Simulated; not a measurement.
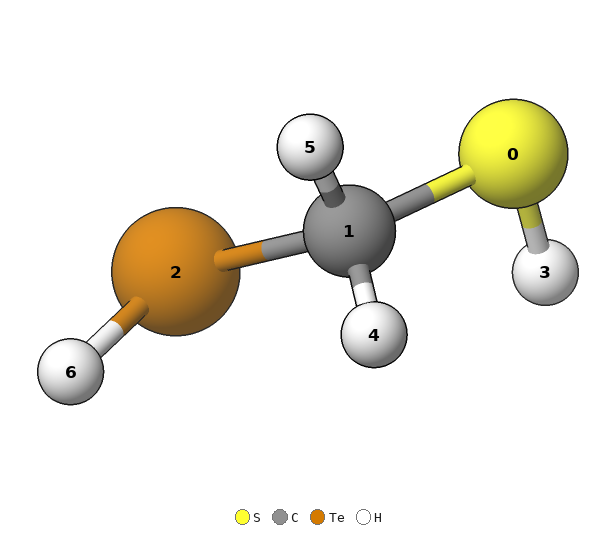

The picture shows the input geometry. Atoms are numbered from 0, in the order of the input.

Input file:

```yaml
crystal:
  periodic: [false, false, false]
  atoms:
    - {symbol: S, position_ang: [-1.658822, -0.670571, 0.521170]}
    - {symbol: C, position_ang: [-0.136415, 0.266864, 0.373193]}
    - {symbol: Te, position_ang: [1.412692, -0.911013, -0.556324]}
    - {symbol: H, position_ang: [-1.878173, -0.829211, -0.794640]}
    - {symbol: H, position_ang: [-0.279581, 1.183005, -0.194218]}
    - {symbol: H, position_ang: [0.169772, 0.509849, 1.388658]}
    - {symbol: H, position_ang: [2.431728, 0.383176, -0.783438]}
basis:
  gaussian: {orbitals: def2-SVP}
hamiltonian: {xc: {name: revPBE}}
md: {timestep: 0.5 fs, n_steps: 20, ensemble: nvt_langevin, temperature: 700, initial_velocities: maxwell_boltzmann, friction: 0.01, seed: 766}
```

Command:

```sh
dft run in.yaml --threads 2 --pin off --events-out ev --progress --plain --max-ram 4352MiB
```

What the program printed (its end):

```
mean field -19224.80268311 eV, -706.4984675651 hartree, gradient 1.3e-5 eV, S^2 0.000000; 1 other end points of the search recorded, 0 dependent functions left out
the calculation of the forces begins
reference -19224.80272030 eV, -706.4984689316 hartree; 25, 25 occupied and 53, 53 virtual orbitals, 915 factors
md step    20: t =    10.00 fs  T =   440.2 K  F+E_penalty+E_count = -19224.80268311 eV  E_kin = 0.398294 eV  (26 SCF iters)
Total energy: -19224.80272030 eV, -706.4984689316 hartree
Atom 0 at    -1.607586    -0.681085     0.555663 Å, force     0.026363     0.290819     1.090626 eV/Å
Atom 1 at    -0.100973     0.337405     0.425743 Å, force     0.133926    -0.602038     0.439809 eV/Å
Atom 2 at     1.398852    -0.911868    -0.565858 Å, force     0.927154     0.220648    -0.582117 eV/Å
Atom 3 at    -1.728202    -0.822088    -0.755091 Å, force    -0.260258    -0.190763    -1.043494 eV/Å
Atom 4 at    -0.233105     1.254167    -0.117183 Å, force    -0.314557     0.918578    -0.757278 eV/Å
Atom 5 at     0.208530     0.619441     1.443278 Å, force     0.118079    -0.188447     0.266345 eV/Å
Atom 6 at     2.406127     0.279144    -1.399824 Å, force    -0.630707    -0.448796     0.586109 eV/Å
Dipole moment:    -0.033020     0.225465    -0.083830 e Å
```

The run converged.

Timing: the calculation behind this (7 atoms in its input) needed 22 s on 2 threads of Arm Neoverse V2. The host was shared with other jobs. The program was a development build.
